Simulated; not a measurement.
# 1 ML Co on W(110), 2 substrate layers: which magnetic order is lowest, part 2 of 2

A self-consistent run ends on one state, which hangs on the start. Several orders of 1 ML Co on W(110), 2 substrate layers are therefore started and their energies compared.

Plane-wave spin-polarised DFT; first run at PBE; each input names its own settings.

So far, largest site moment (μB): step 2 (run 1 (ferro +)) 1.75.

## Step 3: Run 2 (antiferro q=(1/2,1/2,0) +−)

Level of this step: PBE; plane-wave spin-polarised DFT, collinear, PAW, self-consistent single point; PAW set soft_1.

Wavevectors q are in fractions of the reciprocal vectors of the first cell as typed.

Opposed moments come next; the k mesh has the same density, so that energies compare.

The cell is doubled to 6 atoms to hold this order.

input.yaml reads:

```yaml
crystal:
  lattice:
    - [3.16469, -4.475548, 0.0]
    - [3.16469, 0.0, 0.0]
    - [0.0, 0.0, 18.326415]
  atoms:
    - { symbol: W, position: [0.0, 0.0, 0.381962] }
    - { symbol: W, position: [0.5, 0.0, 0.381962] }
    - { symbol: W, position: [0.0, 0.5, 0.504069] }
    - { symbol: W, position: [0.5, 0.5, 0.504069] }
    - { symbol: Co, position: [0.0, 0.0, 0.618038], spin: 2.0 }
    - { symbol: Co, position: [0.5, 0.0, 0.618038], spin: -2.0 }
magnetization:
  spin_polarized: true
kpoints:
  mp_grid: { grid: [7, 14, 1] }
hamiltonian:
  xc: pbe
  pseudopotentials: { kind: paw, paw: { folder: soft_1 } }
scf:
  occupations: { method: fermi_dirac, width: 0.1 }
  lower_state_search: "off"
checkpoint:
  write: ground.run
  compress: false
  write_wavefunctions: false
  write_every: 100000
```

Launch:

```bash
> dft run input.yaml --threads 4 --pin off --max-ram 8192MiB --backend cpu --events-out ev --progress --plain --runs-dir out
```

Numbers of over 12 decimals in the logs are rounded to 6 here.

The log of the run:

```text
[...]
Crystal: 6 atoms, lattice volume = 259.570 Å³
Basis set: ecut = 420 eV, 5097 PW (Γ)
Bands: 57, of which v1, the nominal top of the filled ones, is band 45 counted from 1 (44 counted from 0)
Symmetry: 4 space group operations
[...]
k-points: 32 of 98
[...]
Starting moments: Σ|m| = 4 μB on 2 of 6 sites
Starting magnetic order: antiferromagnet; a translation exchanges its spin sublattices: spin-degenerate at every k-point
[...]
SCF iter   1: F=—  HF=-51794.031982 eV  |F-HF|=—  |Δ(HF+E_count)|=         —  Δρ=7.78e-2 (↑7.78e-2 ↓7.78e-2)  dr2=9.97e1  dr2_m=4.62e0  M=0.000 μB ∫|m|=1.725 μB  β_m=0.30  ethr=3.10e-3  ⟨swp⟩=8.5  Hψ=8111  notcnv=0  defer=4
[...]
SCF iter  20: F=-51790.160763 eV  HF=-51790.160763 eV  |F-HF|=6.68e-8  |Δ(HF+E_count)|=   2.39e-8  Δρ=3.40e-6 (↑3.40e-6 ↓3.40e-6)  dr2=7.08e-8  dr2_m=1.86e-9  M=0.000 μB ∫|m|=3.389 μB  ethr=1.11e-10  ⟨swp⟩=3.0  Hψ=3743  notcnv=0
SCF 1 converged in 20 iterations: F = -51790.160763 eV  dr2 = 7.08e-8
[...]
SCF converged after 20 iterations
Magnetization: 0.0000 μB (45.0000 up, 45.0000 down)
Absolute magnetization: 3.3950 μB (∫|ρ↑−ρ↓|, with the PAW one-centre terms)
[...]
Per-site moments (μB) at R_I (Å): [(0.023907, 1.130540), (-0.023907, 1.130540), (-0.015793, 1.080895), (0.015793, 1.080895), (1.480261, 1.080895), (-1.480261, 1.080895)]
Free energy (F): -51790.160763 eV
[...]
Internal energy: -51789.921307 eV  (E = F + TS)
E sigma→0 (E₀):  -51790.041035 eV
Entropy (-TS):   -0.239456 eV (-39.909 meV/atom)
Fermi energy:    4.033389 eV
[...]
```

It took 15 s on 4 threads of Arm Neoverse V2, shared host; peak memory 0.92 GiB.

Site moment by atom:

```csv
atom,site moment (μB)
W1,0.02
W2,-0.02
W3,-0.02
W4,0.02
Co5,1.48
Co6,-1.48
```

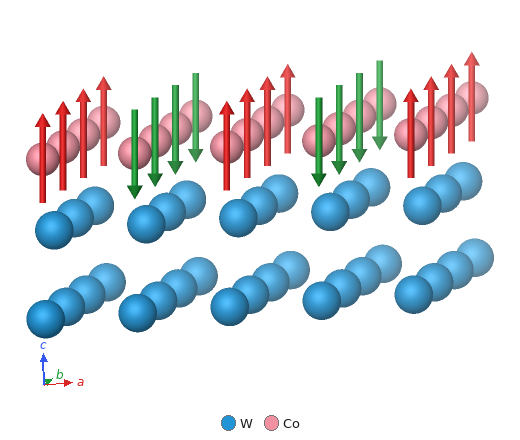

Site moment as arrows, the longest 1.48 μB. Up and down stand for the sign. Arrows give size and sign along the axis of quantisation, drawn up and down the page. The two directions have two colours. 2×3×1 cells are drawn. Some periodic images of atoms are drawn too.

The run ends antiferromagnetic, with moments up to 1.48 μB, 26.6 meV an atom above the first run in free energy.

## Step 4: Start 3: antiferro q=(0,1/2,0) +−

A self-consistent run from these starting moments shows which magnetic state they lead to.

This order needs a doubled cell of 6 atoms.

This run holds the same structure in another cell (a 5.481 → 2.741 Å, b 3.165 → 5.481 Å, γ 54.7 → 109.5°).

input.yaml, the sections that differ from step 3:

```yaml
crystal:
  lattice:
    - [1.582345, -2.237774, 0.0]
    - [3.16469, 4.475548, 0.0]
    - [0.0, 0.0, 18.326415]
  atoms:
    - { symbol: W, position: [0.0, 0.0, 0.381962] }
    - { symbol: W, position: [0.0, 0.5, 0.381962] }
    - { symbol: W, position: [0.5, 0.25, 0.504069] }
    - { symbol: W, position: [0.5, 0.75, 0.504069] }
    - { symbol: Co, position: [0.0, 0.0, 0.618038], spin: 2.0 }
    - { symbol: Co, position: [0.0, 0.5, 0.618038], spin: -2.0 }
kpoints:
  mp_grid: { grid: [14, 7, 1] }
# magnetization, hamiltonian, scf, checkpoint: as in step 3
```

The log of the run:

```text
[...]
Crystal: 6 atoms, lattice volume = 259.570 Å³
Basis set: ecut = 420 eV, 5109 PW (Γ)
Bands: 57, of which v1, the nominal top of the filled ones, is band 45 counted from 1 (44 counted from 0)
Symmetry: 2 space group operations
[...]
k-points: 50 of 98
[...]
Starting moments: Σ|m| = 4 μB on 2 of 6 sites
[...]
Per-site moments (μB) at R_I (Å): [(-0.018691, 1.130540), (0.018691, 1.130540), (-3.684783902969339e-17, 1.080895), (8.365416501091678e-17, 1.080895), (1.642671, 1.080895), (-1.642671, 1.080895)]
Free energy (F): -51790.232972 eV
[...]
Internal energy: -51789.988665 eV  (E = F + TS)
E sigma→0 (E₀):  -51790.110819 eV
Entropy (-TS):   -0.244307 eV (-40.718 meV/atom)
Fermi energy:    4.045354 eV
[...]
[key lines of the parts left out:]
SCF converged after 20 iterations
Magnetization: 0.0000 μB (45.0000 up, 45.0000 down)
```

The job ended after 22 s (4 threads; peak memory 1.1 GiB; 85 s of CPU time).

Site moment by atom:

```
atom  site moment (μB)
  W1             -0.02
  W2              0.02
  W3              0.00
  W4              0.00
 Co5              1.64
 Co6             -1.64
```

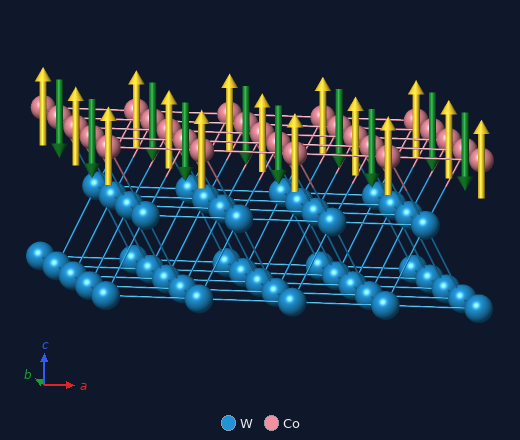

Site moment as arrows, the longest 1.64 μB. Up and down stand for the sign. Arrows give size and sign along the axis of quantisation, drawn up and down the page. The two directions have two colours. 4×2×1 cells are drawn. Some periodic images of atoms are drawn too.

The run ends antiferromagnetic, with moments up to 1.64 μB, 14.5 meV an atom above the first run in free energy.

## Step 5: Energies of the orders

Lowest of the starts tried; no proof of the ground state. Ranking, by row:

```
               typed order        final state  order kept  energy over the lowest (meV an atom)  energy (meV a magnetic atom)  largest moment (μB)  net moment (μB a cell)  atoms
                   ferro +      ferromagnetic         yes                                     0                             0                1.753                   1.692      3
  antiferro q=(0,1/2,0) +-  antiferromagnetic         yes                                 14.54                         43.62                1.643                       0      6
antiferro q=(1/2,1/2,0) +-  antiferromagnetic         yes                                 26.58                         79.73                 1.48                       0      6
```

## Step 6: Check by the couplings

Couplings from a run on the lowest state (constrained moments), the nearest shells, then any above a tenth of the largest J:

```csv
pair,distance (Å),mean J (meV),range within the shell (meV)
Co–Co,2.74,12.0,0
Co–Co,3.16,-3.96,0
Co–Co,4.48,-0.482,0
Co–Co,5.25,-0.744,0
Co–Co,5.48,-0.775,0
Co–Co,6.33,0.981,0
Co–Co,6.90,0.120,0
Co–Co,7.75,0.223,0
```

With E = −Σ J e·e over ordered pairs, summed pair by pair out to 8.22 Å, the orders cost (meV a magnetic atom):

| typed order | self-consistent | from the couplings |
| --- | --- | --- |
| ferro + | 0.0 | 0.0 |
| antiferro q=(0,1/2,0) +- | 43.6 | 27.9 |
| antiferro q=(1/2,1/2,0) +- | 79.7 | 87.8 |

## Step 7: Results

| Quantity | Value |
| --- | --- |
| lowest state found | ferromagnetic (typed ferro +) |
| largest site moment in that state | 1.75 μB |
| net moment a cell in that state | 1.69 μB |
| next state | antiferromagnetic, 43.6 meV a magnetic atom higher |

In words: Of the runs that finished, the ferromagnetic state from the start «ferro +» lies lowest, with moments up to 1.75 μB, 44 meV a magnetic atom below the next, an antiferromagnetic state. The couplings rank the orders as the self-consistent runs do; the largest miss is 15.7 meV, on an order at 43.6 meV.

To bear in mind: Only free energies at a smearing of 0.1 eV are compared; with states at the Fermi level the differences shift at zero width. Only 3 distinct collinear end states were compared; further patterns, canted and longer-period orders are not in the ranking. The program's own search for lower states was off in the run that this rests on.

[Logs and program files are shortened in this print: banners, set-up blocks, solver, clock and traceback lines can be left out without a mark of their own.]

[Logs are printed without paths, hosts, clocks, repeated set-up lines and the standing remarks that a program may print on its own settings, such as how far it seeks lower states.]

[Hosts, paths, dates, database ids (printed as entryN), source tags and the programs' standing remarks are cut or masked in the printed files.]

[Where a cell is said to come from a database of computed structures, the database is the Materials Project.]
